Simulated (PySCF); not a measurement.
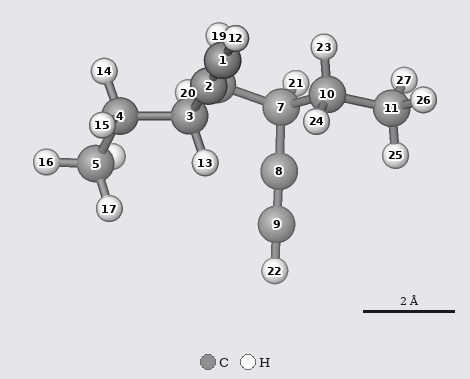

*The structure (ball-and-stick view, seen at a tilt; atoms are numbered from 1 in the order of the input).*

Bond lengths as drawn: C–C 1.20 to 1.54 Å and C–H 1.05 to 1.10 Å.

C$_{11}$H$_{16}$: NMR shielding calculation

C$_{11}$H$_{16}$, computed with GIAO B97-D/def2-SVP NMR shielding, non-relativistic, gas phase (PySCF 2.14.0).

The geometry comes from this level: GFN2-xTB. Figures and captions count atoms from 1; the log counts them from 0 in places.

**The input**
```
{"job": {"xc": "B97-D", "basis": "def2-SVP", "kind": "nmr", "pop": false}, "charge": 0, "multiplicity": 1}
C     -1.513923     2.145279     1.729024
C     -1.333782     1.156368     1.079332
C     -1.164692    -0.036457     0.268604
C     -2.551833    -0.609748    -0.075382
C     -2.488367    -2.072699    -0.496308
C     -0.351284     0.282637    -0.997688
C      1.170902     0.219884    -0.786264
C      1.554203    -1.118072    -0.369822
C      1.842725    -2.223457    -0.013019
C      1.675321     1.260088     0.223839
C      3.197568     1.322938     0.255373
H     -1.652476     3.008712     2.308299
H     -0.620183    -0.784068     0.858942
H     -2.999321    -0.009330    -0.870953
H     -3.194091    -0.522108     0.804199
H     -3.483340    -2.437298    -0.741869
H     -2.089069    -2.682379     0.311598
H     -1.851836    -2.208227    -1.367660
H     -0.621409     1.277724    -1.360344
H     -0.612425    -0.439019    -1.774584
H      1.651690     0.420310    -1.753704
H      2.109421    -3.191314     0.291653
H      1.271748     2.237225    -0.050511
H      1.299702     1.014889     1.218435
H      3.611535     0.351469     0.517295
H      3.532013     2.051130     0.990601
H      3.591307     1.611948    -0.717530
```

The first line tells a small driver script what to run in PySCF; the rest is the geometry in Å.

Hardware: 1 CPU thread, shared host.

Launched with:
```bash
OMP_NUM_THREADS=1 python <driver script> task.json out
```

**The program's output**
```
coarse grid: 21872 points
cycle   1  E = -427.7967855581  dE =  8.231e-01  |g| = 7.043e-01  |ddm| = 5.673e+00
cycle   2  E = -427.7210150817  dE =  7.577e-02  |g| = 8.829e-01  |ddm| = 2.021e+00
cycle   3  E = -427.9391829559  dE = -2.182e-01  |g| = 1.425e-01  |ddm| = 1.214e+00
cycle   4  E = -427.9409857412  dE = -1.803e-03  |g| = 1.154e-01  |ddm| = 2.424e-01
cycle   5  E = -427.9443327775  dE = -3.347e-03  |g| = 2.510e-02  |ddm| = 1.122e-01
cycle   6  E = -427.9444956477  dE = -1.629e-04  |g| = 4.721e-03  |ddm| = 3.320e-02
cycle   7  E = -427.9445015610  dE = -5.913e-06  |g| = 1.275e-03  |ddm| = 7.968e-03
final grid: 209240 points
cycle   8  E = -428.0065592071  dE = -1.137e-04  |g| = 1.061e-02  |ddm| = 1.332e-01
cycle   9  E = -428.0064728346  dE =  8.637e-05  |g| = 2.081e-02  |ddm| = 3.559e-02
cycle  10  E = -428.0065755114  dE = -1.027e-04  |g| = 7.627e-03  |ddm| = 2.582e-02
cycle  11  E = -428.0065909617  dE = -1.545e-05  |g| = 5.899e-04  |ddm| = 7.075e-03
cycle  12  E = -428.0065910343  dE = -7.265e-08  |g| = 2.685e-04  |ddm| = 8.666e-04
cycle  13  E = -428.0065910453  dE = -1.094e-08  |g| = 1.776e-04  |ddm| = 4.142e-04
cycle  14  E = -428.0065910536  dE = -8.308e-09  |g| = 2.597e-05  |ddm| = 1.851e-04
cycle  15  E = -428.0065910537  dE = -1.684e-10  |g| = 6.318e-06  |ddm| = 4.313e-05
```

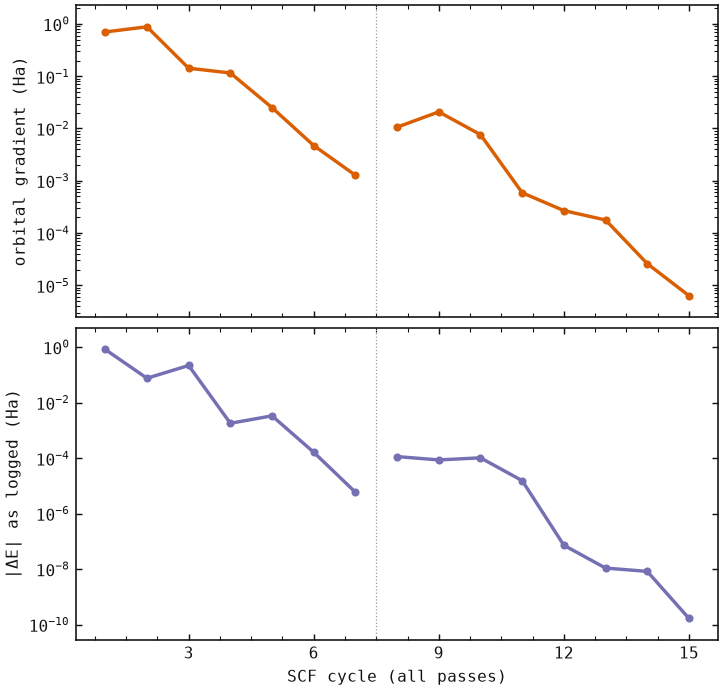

*Convergence of the self-consistent field: orbital gradient and size of the energy change against the SCF cycle. The dotted line marks the change from a coarse to the final integration grid.*

The first 7 cycles use a coarse grid, the final grid takes over at cycle 8, and the field converges after 15 cycles in all.

```
converged SCF energy = -428.0065910537

GIAO shielding tensors (ppm)
atom      isotropic    diamagn.    paramagn.     s11        s22        s33       span
  0 C      128.295     262.243    -133.948     68.873     72.978    243.035    174.161
  1 C      107.392     251.579    -144.187      8.217     22.585    291.375    283.159
  2 C      161.886     254.445     -92.559    154.068    159.780    171.809     17.742
  3 C      157.425     244.419     -86.994    141.551    155.117    175.606     34.054
  4 C      176.687     244.283     -67.596    163.151    177.989    188.921     25.770
  5 C      150.057     252.502    -102.445    138.473    150.454    161.243     22.770
  6 C      155.132     256.105    -100.974    146.608    152.432    166.355     19.747
  7 C      111.674     255.740    -144.066     20.453     26.873    287.696    267.243
  8 C      127.476     262.952    -135.476     62.349     68.330    251.750    189.401
  9 C      158.761     248.047     -89.285    149.786    157.583    168.915     19.129
 10 C      175.400     242.819     -67.420    163.887    172.116    190.196     26.309
 11 H       30.784      37.775      -6.991     25.536     26.222     40.594     15.058
 12 H       29.182      37.389      -8.207     26.738     28.427     32.382      5.644
 13 H       30.573      29.839       0.734     26.736     30.071     34.912      8.175
 14 H       30.083      28.281       1.802     24.783     30.505     34.962     10.179
 15 H       30.945      24.810       6.135     26.461     28.106     38.270     11.809
 16 H       31.123      30.992       0.131     27.298     29.705     36.366      9.068
 17 H       30.823      32.397      -1.574     26.423     31.240     34.807      8.384
 18 H       30.277      34.250      -3.972     27.123     29.607     34.101      6.979
 19 H       29.948      35.187      -5.239     25.496     30.712     33.635      8.139
 20 H       29.373      30.108      -0.735     26.212     27.600     34.307      8.094
 21 H       30.800      38.169      -7.369     25.199     26.172     41.029     15.830
 22 H       30.240      33.096      -2.856     24.693     31.537     34.489      9.795
 23 H       29.812      35.442      -5.630     24.390     30.643     34.405     10.015
 24 H       30.422      29.186       1.236     25.593     30.876     34.799      9.206
 25 H       30.811      26.446       4.365     26.312     28.382     37.737     11.425
 26 H       31.271      27.230       4.041     27.464     28.972     37.378      9.913
```

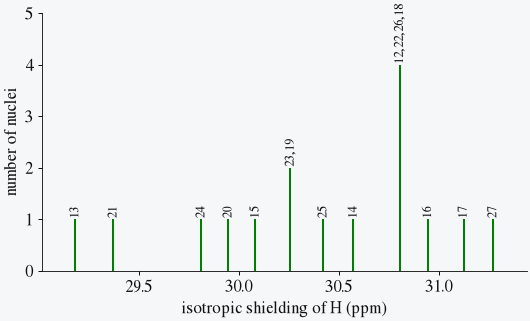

*Isotropic shieldings of the hydrogen nuclei in this fixed geometry, labelled by atom number; shielding grows to the right, so chemical shift grows to the left.*

The least shielded is H13 (29.2 ppm), the most shielded H27 (31.3 ppm).

**Key numbers**

```tsv
quantity	value
outcome	converged
total energy	−428.006591 hartree
HOMO	−6.14 eV
LUMO	0.37 eV
dipole moment	0.51 D
isotropic shielding, C	107.4 to 176.7 ppm
isotropic shielding, H	29.2 to 31.3 ppm
wall time	85 s
peak memory	1 GiB
```

Hardware used: one thread of Intel Xeon Platinum 8375C. The machine was shared with other jobs.
